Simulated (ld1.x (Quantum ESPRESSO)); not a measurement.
**An ultrasoft potential for boron, from input to tests**

Task: generate the file, and judge it by its errors in other configurations, its logarithmic derivatives, its ghosts and its cutoff.

Program: ld1.x (Quantum ESPRESSO) 7.5. Reference atom: PBEsol, scalar-relativistic, spherical and spin-unpolarised. All values are calculated.

### 1 Settings

Typed settings, in words:

| Property | Result |
| --- | --- |
| element | boron (B, Z = 5) |
| type | ultrasoft |
| frozen core | [He] |
| valence charge | 3 |
| reference configuration | 2s2 2p1 |
| partial waves | 2s (bound): rcut 1.50, rcutus 1.75 bohr; 2s channel at -0.2 Ry: rcut 1.50, rcutus 1.75 bohr; 2p (bound): rcut 3.10, rcutus 4.05 bohr; 2p channel at 3.8 Ry: rcut 3.10, rcutus 4.05 bohr; 3d channel at 0.45 Ry: rcut 2.85, rcutus 3.95 bohr; 3d channel at 1.5 Ry: rcut 2.85, rcutus 3.95 bohr |
| local potential | all-electron potential smoothed inside 3.60 bohr (lloc = -1) |
| core correction | not asked for |
| augmentation charge | built from norm-conserving waves at rcut, not smoothed further |

### 2 Generation

B.in

```
 &input
   title='B', zed=5., rel=1, dft='PBESOL', iswitch=3,
   config='[He] 2s2 2p1 3d-2',
   nld=3, rlderiv=4.40, eminld=-3.0, emaxld=5.0, deld=0.02
 /
 &inputp
   pseudotype=3, tm=.true., lloc=-1, rcloc=3.60,
   nlcc=.false.,
   file_pseudopw='B.UPF', file_wfcaegen='ae.wfc', file_wfcncgen='nc.wfc', file_beta='beta', file_chi='chi', file_wfcusgen='us.wfc'
 /
6
2S  1  0   2.00   0.00  1.50  1.75  0.0
2S  1  0   0.00  -0.20  1.50  1.75  0.0
2P  2  1   1.00   0.00  3.10  4.05  0.0
2P  2  1   0.00   3.80  3.10  4.05  0.0
3D  3  2  -2.00   0.45  2.85  3.95  0.0
3D  3  2  -2.00   1.50  2.85  3.95  0.0
 &test
   configts(1)='2s2 2p1'
 /
```

Run with:

```console
$ ld1.x < B.in > B.out
```

The output, B.out (without the banner and most projector matrices):

```text
     Program LD1 v.7.5
     --------------------------- All-electron run ----------------------------

     B
     scalar relativistic calculation

     atomic number is  5.00
     dft =PBESOL   lsd =0 sic =0 latt =0  beta=0.20 tr2=1.0E-14
     Exchange-correlation= PBESOL
                           (   1   4  10   8   0   0   0)
     mesh =1059 r(mesh) = 101.04461 a.u. xmin = -7.00 dx = 0.01250
     1 Ry =  13.60569312 eV, c = 137.03599908

     n l     nl                  e(Ry)          e(Ha)          e(eV)
     1 0     1S 1( 2.00)       -13.1966        -6.5983      -179.5488
     2 0     2S 1( 2.00)        -0.6880        -0.3440        -9.3611
     2 1     2P 1( 1.00)        -0.2613        -0.1307        -3.5553

     final scf error:  7.8E-15 reached in  38 iterations

     Etot =     -48.939619 Ry,     -24.469810 Ha,    -665.857443 eV

     Ekin =      48.734958 Ry,      24.367479 Ha,     663.072881 eV
     Encl =    -113.420501 Ry,     -56.710251 Ha,   -1543.164533 eV
     Eh   =      23.055873 Ry,      11.527936 Ha,     313.691127 eV
     Exc  =      -7.309949 Ry,      -3.654974 Ha,     -99.456918 eV

     normalization and overlap integrals

     s(1S/1S) =  1.000000  <r> =   0.3303  <r2> =    0.1482  r(max) =   0.2103
     s(2S/2S) =  1.000000  <r> =   1.9587  <r2> =    4.6280  r(max) =   1.5152
     s(2P/2P) =  1.000000  <r> =   2.3021  <r2> =    6.8779  r(max) =   1.5929

     ------------------------ End of All-electron run ------------------------

     --------------------- Generating US pseudopotential ---------------------

      Generating local potential from pseudized AE potential:
      Matching radius rcloc =   3.6000

      Local pseudo, rcloc= 3.635 Estimated cut-off energy=     1.88 Ry

      Wfc   2S  rcut= 1.515  Using Troullier-Martins method
      Wfc-us  2S rcutus= 1.760  Estimated cut-off energy=    14.79 Ry

      Wfc   2S  rcut= 1.515  Using Troullier-Martins method
      Wfc-us  2S rcutus= 1.760  Estimated cut-off energy=    15.91 Ry

      Wfc   2P  rcut= 3.129  Using Troullier-Martins method
      Wfc-us  2P rcutus= 4.017  Estimated cut-off energy=     5.08 Ry

      Wfc   2P  rcut= 3.129  Using Troullier-Martins method
      Wfc-us  2P rcutus= 4.017  Estimated cut-off energy=     5.75 Ry

      Wfc   3D  rcut= 2.831  Using Troullier-Martins method
      Wfc-us  3D rcutus= 3.918  Estimated cut-off energy=     7.16 Ry

      Wfc   3D  rcut= 2.831  Using Troullier-Martins method
      Wfc-us  3D rcutus= 3.918  Estimated cut-off energy=    12.12 Ry

     ------------------- End of pseudopotential generation -------------------

     [... the all-electron block is printed once more ...]


     Computing logarithmic derivative in   4.41202
     Message from routine run_pseudo:
     Warning: convergence not achieved
     Computing logarithmic derivative in   4.41202
     Computing the partial wave expansion
     R is outside the sphere for l=    0 j= 0.00
     R is outside the sphere for l=    0 j= 0.00
     R is outside the sphere for l=    1 j= 0.00
     R is outside the sphere for l=    1 j= 0.00
     R is outside the sphere for l=    2 j= 0.00
     R is outside the sphere for l=    2 j= 0.00

     ---------------------- Testing the pseudopotential ----------------------

     B
     scalar relativistic calculation

     atomic number is  5.00   valence charge is  3.00
     dft =PBESOL   lsd =0 sic =0 latt =0  beta=0.20 tr2=1.0E-14
     mesh =1059 r(mesh) = 101.04461 xmin = -7.00 dx = 0.01250

     n l     nl             e AE (Ry)        e PS (Ry)    De AE-PS (Ry)
     1 0     2S   1( 2.00)       -0.68803       -0.68803       -0.00000
     2 1     2P   1( 1.00)       -0.26131       -0.26131        0.00000

     eps = 2.0E-13  iter =201

     Etot =     -48.939619 Ry,     -24.469810 Ha,    -665.857443 eV
     Etotps =    -5.122071 Ry,      -2.561035 Ha,     -69.689323 eV

     Ekin =       1.625112 Ry,       0.812556 Ha,      22.110779 eV
     Encl =      -8.636239 Ry,      -4.318119 Ha,    -117.502011 eV
     Ehrt =       3.948907 Ry,       1.974453 Ha,      53.727611 eV
     Ecxc =      -1.559464 Ry,      -0.779732 Ha,     -21.217590 eV
     Epseu=      -0.500387 Ry,      -0.250193 Ha,      -6.808111 eV

     ---------------------- End of pseudopotential test ----------------------
```

It took 2.3 s on 1 thread of Intel Xeon Platinum 8488C, shared host. This counts the later configuration tests of the new file too.

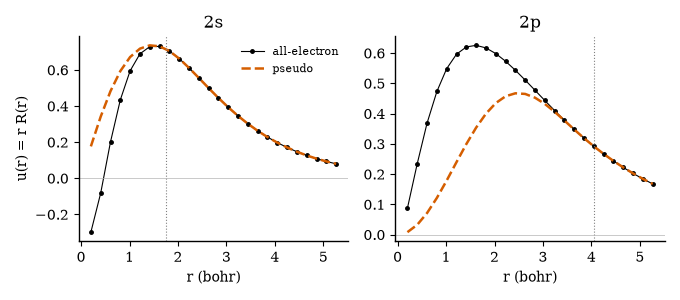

Bound waves of the atom and their pseudo partners (2s, 2p), with the matching radii dotted. The curves join 26 sampled radii.

### 3 Configuration tests

B.test.in

```
 &input
   title='B', zed=5., rel=1, dft='PBESOL', iswitch=2,
   config='[He] 2s2 2p1 3d-2'
 /
 &test
   file_pseudo='B.UPF', nconf=8,
   configts(1)='2s2 2p1',
   configts(2)='2s2 2p0',
   configts(3)='2s1 2p0',
   configts(4)='2s2 2p0.5',
   configts(5)='2s1 2p1',
   configts(6)='2s0 2p3',
   configts(7)='2s2 2p1.3',
   configts(8)='2s1 2p2'
 /
```

Run with:

```console
$ ld1.x < B.test.in > B.test.out
```

B.test.out, the pseudopotential blocks, each with the warnings that came before it (excerpt; [...] marks lines left out):

```text
     Warning: convergence not achieved
     ---------------------- Testing the pseudopotential ----------------------

     B
     scalar relativistic calculation

     atomic number is  5.00   valence charge is  3.00
     dft =PBESOL   lsd =0 sic =0 latt =0  beta=0.20 tr2=1.0E-14
     mesh =1059 r(mesh) = 101.04461 xmin = -7.00 dx = 0.01250

     n l     nl             e AE (Ry)        e PS (Ry)    De AE-PS (Ry)
     1 0     2S   1( 2.00)       -0.68803       -0.68803       -0.00000
     2 1     2P   1( 1.00)       -0.26131       -0.26131        0.00000

     eps = 1.8E-13  iter =201

     Etot =     -48.939619 Ry,     -24.469810 Ha,    -665.857443 eV
     Etotps =    -5.122071 Ry,      -2.561035 Ha,     -69.689323 eV

     Ekin =       1.625112 Ry,       0.812556 Ha,      22.110779 eV
     Encl =      -8.636239 Ry,      -4.318119 Ha,    -117.502011 eV
     Ehrt =       3.948907 Ry,       1.974453 Ha,      53.727611 eV
     Ecxc =      -1.559464 Ry,      -0.779732 Ha,     -21.217590 eV
     Epseu=      -0.500387 Ry,      -0.250193 Ha,      -6.808111 eV

     ---------------------- End of pseudopotential test ----------------------

     Warning: convergence not achieved
     ---------------------- Testing the pseudopotential ----------------------

     B
     [...]
     n l     nl             e AE (Ry)        e PS (Ry)    De AE-PS (Ry)
     1 0     2S   1( 2.00)       -1.42426       -1.41620       -0.00806  !
     2 1     2P   1( 0.00)       -0.97362       -0.94046       -0.03317  !

     eps = 1.6E-12  iter =201

     Etot =     -48.341382 Ry,     -24.170691 Ha,    -657.718009 eV
     Etotps =    -4.529402 Ry,      -2.264701 Ha,     -61.625654 eV
     dEtot_ae =       0.598237 Ry
     dEtot_ps =       0.592669 Ry,   Delta E=       0.005569 Ry

     [...]
     ---------------------- End of pseudopotential test ----------------------
```

6 tests gave no usable energy difference (2s1 2p0; 2s2 2p0.5; 2s1 2p1; 2s0 2p3; others); the test run stopped with "negative rho".

The tests as a table, with energies relative to 2s2 2p1. A star marks tests that logged a warning.

| valence configuration | charge | ΔE all-electron (eV) | error AE − PS (meV) |
| --- | --- | --- | --- |
| 2s2 2p0 * | +1 | 8.139 | +76 |

### 4 Scattering by logarithmic derivatives

Taken from the files of the generation run. The phase is arctan(r·u′/u) with u = r·R, unwrapped, with energies in Ry. A pole is an energy at which the radial function vanishes at the test radius. The pseudo phase is shifted by a multiple of π to meet the all-electron one at the reference energy. Levels narrower than the energy grid can be missing from the poles. Left out: s, where the overlap operator is not positive , so their phases aren't trusted. The last column is the largest difference on the grid between −1 and +1 Ry.

| channel | radius (bohr) | reference (Ry) | poles AE | poles PS | window around the reference with phases within 0.05 rad (Ry) | largest difference near zero (rad) |
| --- | --- | --- | --- | --- | --- | --- |
| p | 4.41 | -0.26 | -0.18, 1.40, 4.05 | -0.17, 3.22, 4.34 | -0.3 to -0.1 | 2.229 |
| d | 4.41 | 0.45 | 1.04, 3.20 | 1.04, 3.19 | below 4.5 | 0.000 |

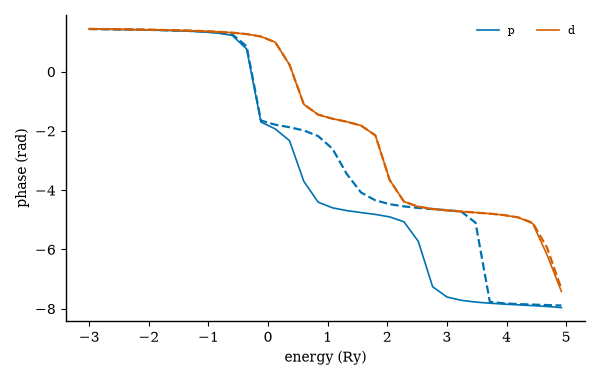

Phases by channel: all-electron solid, pseudo dashed.

### 5 Plane-wave convergence, by spherical Bessel functions

This step uses the generator's waves and projectors in a separate script. Basis: spherical Bessel functions vanishing at 20 bohr, q² up to the cutoff; potential fixed at the reference.

Even at 400 Ry an occupied level stays 85 mRy from its reference, so no cutoffs are read; the levels have long settled, so the basis size isn't the cause: the level found isn't the valence state, or the test fails for this file. The overlap operator is not positive in s (lowest eigenvalue -5.504), so the test is not defined there. The ghost test is not conclusive.

### 6 What came out

```
                                                quantity                                                                    value
                                                 cutoffs                                                           not determined
                                            bound ghosts                                                           not determined
                            largest test error (AE − PS)  +76 meV, for 2s2 2p0 (one of 2 tests with a warning) (6 tests unsolved)
largest phase difference near zero energy, channels read                                                                2.229 rad
         lowest eigenvalue of the overlap (Bessel basis)                                                               -5.504 (s)
```

What this shows: The overlap operator is not positive definite in s, so a plane-wave run would break down once the basis is large enough. By total energies transferability is fair where solved: the largest error is 76 meV on 8.1 eV, for 2s2 2p0. The test run broke off, so later configurations gave nothing; the verdict rests on few tests. Even at 400 Ry an occupied level stays 85 mRy from its reference, so no cutoffs are read; the levels have long settled, so the basis size isn't the cause: the level found isn't the valence state, or the test fails for this file. Ghosts could not be judged. Of the channels read, p scatters worst near zero energy, by up to 2.23 rad. All of this concerns the isolated atom, not yet a solid.
